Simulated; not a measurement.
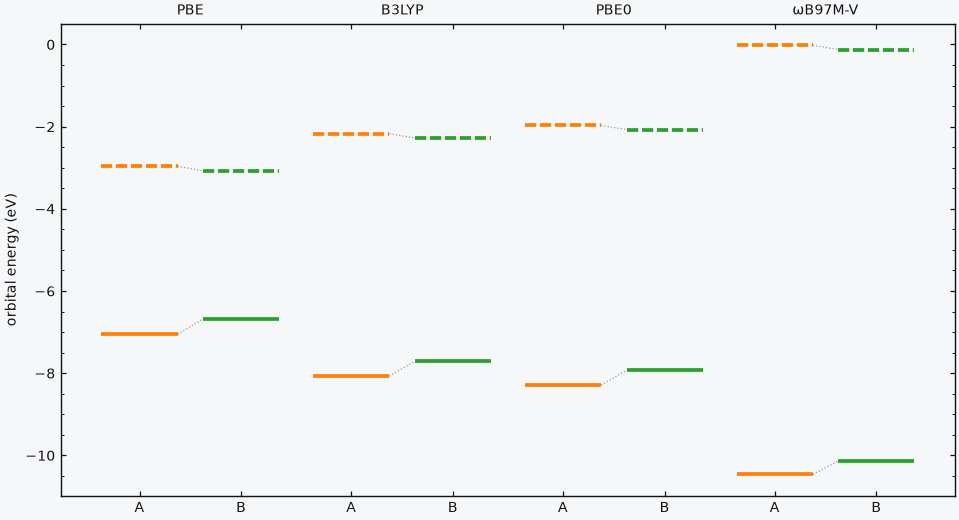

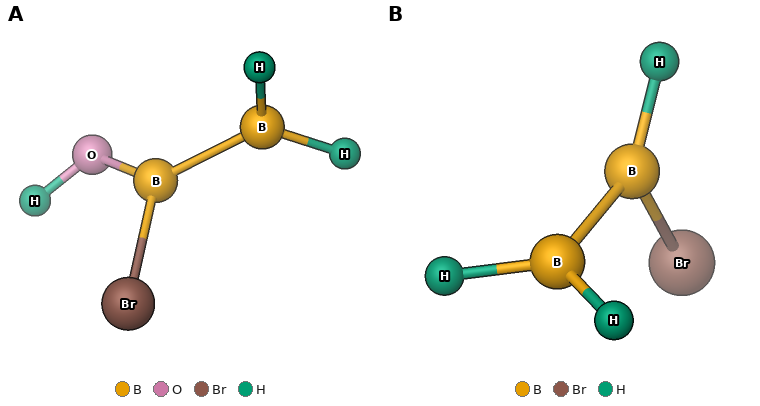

One change: A, B₂H₃OBr (SMILES BB(O)Br), becomes B, B₂H₃Br (SMILES BBBr). OH on B is replaced by H. HOMO (solid) and LUMO (dashed) computed in def2-TZVPP at PBE0-D4/def2-TZVP geometries, both minima by their frequencies, gas phase.

What does the change do to HOMO and LUMO?

Answer. PBE: the HOMO rises by 0.37 eV, the LUMO falls by 0.11 eV, and the separation goes from 4.09 to 3.61 eV. B3LYP: the HOMO rises by 0.36 eV, the LUMO falls by 0.11 eV, and the separation goes from 5.90 to 5.44 eV. PBE0: the HOMO rises by 0.36 eV, the LUMO falls by 0.10 eV, and the separation goes from 6.32 to 5.86 eV. ωB97M-V: the HOMO rises by 0.33 eV, the LUMO falls by 0.10 eV, and the separation goes from 10.44 to 10.01 eV.

Do the functionals agree on the effect?

Answer. They agree on the direction for both levels; the HOMO shift lies between 0.33 and 0.37 eV and the LUMO shift between −0.11 and −0.10 eV, while the separations themselves differ by up to 6.4 eV between functionals.
